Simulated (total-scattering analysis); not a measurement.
# Picking out the neighbours of Fe in liquid V₃₈Fe₆₂

Liquid V₃₈Fe₆₂ at 2070 K, in a periodic box of 600 atoms; classical molecular dynamics, Finnis-Sinclair V-Fe potential (Mendelev, file VFe_mm.eam.fs of the LAMMPS distribution). The density is 6.85 g/cm³. All curves are averages over 8.0 ps. How it was made: 600 atoms placed at random at 6.39 g/cm³, melted at 2950 K for 8 ps, cooled at 100 K/ps. Whether it lies above its melting point isn't tested. F(Q) was worked out twice from the same atoms, with all Fe as ⁵⁶Fe and as ⁵⁴Fe.

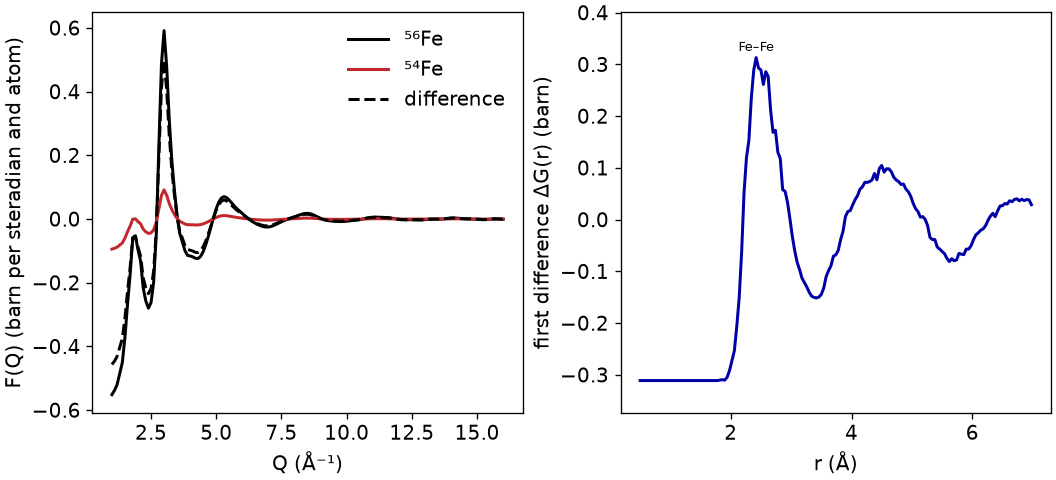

⁵⁶Fe scatters neutrons with a length of 10.10 fm, ⁵⁴Fe with 4.20 fm. All other atoms scatter as before, so in the difference of the two F(Q) every pair without Fe cancels. The right panel shows the same difference by distance, taken straight from the pair functions: a peak at 2.42 Å for Fe–Fe.

Unless a measurement is named, the values are calculated.

Measured cost: 27 s on 1 thread of AMD EPYC 9R14 (Zen 4), shared host (LAMMPS, dynamics of 31356 steps in all, V19Fe31, 600 atoms).
